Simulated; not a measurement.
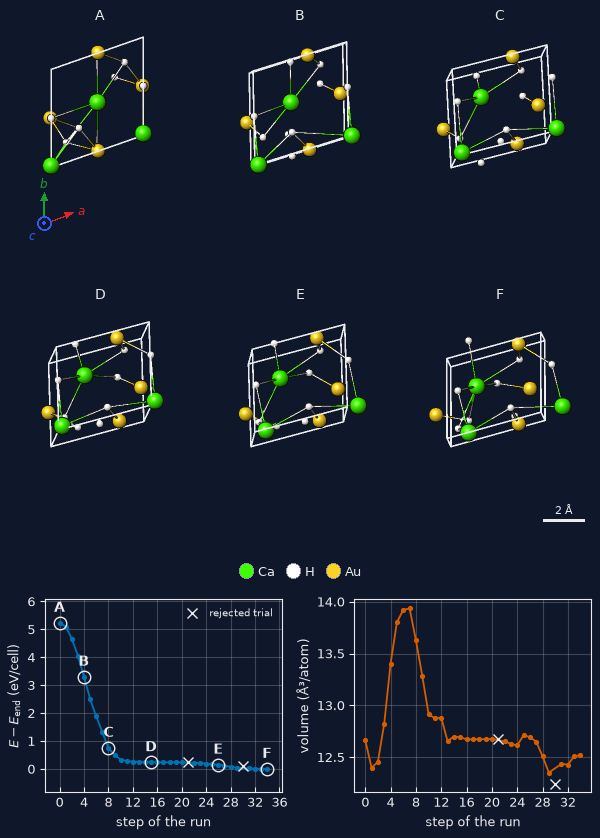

Frames of a relaxation of crystalline CaH3Au (built on the LaGa3Cu-119 type type), marked on the history of the run. Style: ball-and-stick. Shown: the cell of the calculation, reduced to other axes, along the c axis. Lengths and directions refer to the drawn axes.

Case: shaken.

Computed with DFT, PBEsol, plane waves, PAW. (plane-wave cutoff 420 eV; k-point mesh 6 × 6 × 6; occupations fermi dirac; smearing width 0.05 eV; no spin polarisation; cell and atoms relaxed; force threshold 0.01 eV/Å; at most 120 steps)

What happens along the run?

The run was cut off at its time limit before the relaxation converged, so the last structure is only a point on the way. The energy falls by 5.233 eV per cell of the calculation in 32 accepted moves (34 points after the start). The largest force component goes from 0.41 to 0.064 eV/Å. Pressure: −0.48 GPa at the start and −0.04 GPa at the end. The line search rejected the trial steps at points 21, 30 of the run. The largest move relative to the cell is that of an H atom, 1.97 Å along [3 −1 −1]. By element the largest moves are H 1.97 Å, Au 1.25 Å, Ca 1.12 Å. The drawn cell changes as follows: a 4.820 → 4.815 Å (−0.1 %), b 4.844 → 3.962 Å (−18.2 %), c 5.750 → 6.920 Å (+20.3 %), α 89.0° → 80.1°, β 88.8° → 89.8°, γ 70.7° → 74.5°; the volume changes by −1.1 %. Near-neighbour distances that change, for instance: Au–H 2.136 → 4.646 Å, Ca–H 2.519 → 4.452 Å, Au–H 3.819 → 1.985 Å, Au–Ca 4.798 → 2.993 Å. New bonds form: Au–H (2.86 → 1.64 Å), Au–H (3.82 → 1.99 Å), Ca–H (3.11 → 2.36 Å), Ca–H (3.18 → 2.29 Å). Bonds break: Au–H (2.00 → 2.87 Å), Ca–H (2.52 → 4.45 Å). Bond angles that change, for instance: H–Ca–H 176.0° → 143.9°, Au–H–Ca 79.9° → 100.3°, Ca–H–Au 77.9° → 95.6°. The space group stays P1 (No. 1). Cost: 25 min on 2 threads of Intel(R) Xeon(R) Processor @ 2.50GHz (Skylake/Cascade Lake), on a shared host, peak memory 0.94 GiB. From step 0 to 4: an H atom moves most (0.66 Å), volume +5.8 %, energy −1.930 eV per cell of the calculation. From step 4 to 8: an H atom moves most (0.78 Å), volume +1.7 %, energy −2.549 eV per cell of the calculation. From step 8 to 15: an H atom moves most (0.66 Å), volume −6.9 %, energy −0.516 eV per cell of the calculation. From step 15 to 26: an H atom moves most (0.59 Å), energy −86.5 meV per cell of the calculation. From step 26 to 34: an H atom moves most (0.78 Å), volume −1.4 %, energy −0.152 eV per cell of the calculation.

| step | E − E(0), meV/atom | largest force component, eV/Å | pressure, GPa | volume, Å³/atom | note |
| --- | --- | --- | --- | --- | --- |
| 0 | 0.00 | 0.4107 | -0.48 | 12.665 |  |
| 1 | -13.46 | 0.6104 | 0.91 | 12.398 |  |
| 2 | -56.45 | 0.8858 | 2.72 | 12.456 |  |
| 3 | -117.13 | 0.9388 | 2.83 | 12.825 |  |
| 4 | -192.99 | 1.6400 | 2.99 | 13.402 |  |
| 5 | -272.92 | 0.7150 | 0.83 | 13.801 |  |
| 6 | -335.00 | 0.5404 | 1.01 | 13.920 |  |
| 7 | -391.55 | 0.3468 | -0.14 | 13.937 |  |
| 8 | -447.85 | 0.3156 | -0.65 | 13.630 |  |
| 9 | -473.17 | 0.3032 | -0.44 | 13.287 |  |
| 10 | -489.67 | 0.2165 | 0.52 | 12.918 |  |
| 11 | -494.62 | 0.2189 | 0.23 | 12.874 |  |
| 13 | -498.63 | 0.1423 | 0.18 | 12.656 |  |
| 14 | -499.19 | 0.1450 | 0.03 | 12.700 |  |
| 15 | -499.44 | 0.0376 | -0.12 | 12.693 |  |
| 16 | -499.55 | 0.0281 | -0.01 | 12.671 |  |
| 18 | -499.58 | 0.0129 | 0.00 | 12.673 |  |
| 19 | -499.60 | 0.0172 | -0.02 | 12.674 |  |
| 20 | -499.79 | 0.2111 | -0.20 | 12.677 |  |
| 21 | -498.33 | 0.6902 | -0.56 | 12.672 | rejected |
| 23 | -503.33 | 0.2641 | 0.10 | 12.630 |  |
| 24 | -503.80 | 0.4241 | 0.15 | 12.613 |  |
| 25 | -506.44 | 0.1424 | -0.22 | 12.711 |  |
| 26 | -508.09 | 0.1641 | -0.11 | 12.695 |  |
| 28 | -515.88 | 0.1735 | -0.15 | 12.511 |  |
| 29 | -518.47 | 0.2840 | 0.03 | 12.352 |  |
| 30 | -513.18 | 0.4005 | 0.21 | 12.246 | rejected |
| 31 | -521.47 | 0.1035 | -0.19 | 12.435 |  |
| 33 | -522.43 | 0.1105 | 0.03 | 12.508 |  |
| 34 | -523.34 | 0.0641 | -0.04 | 12.521 |  |
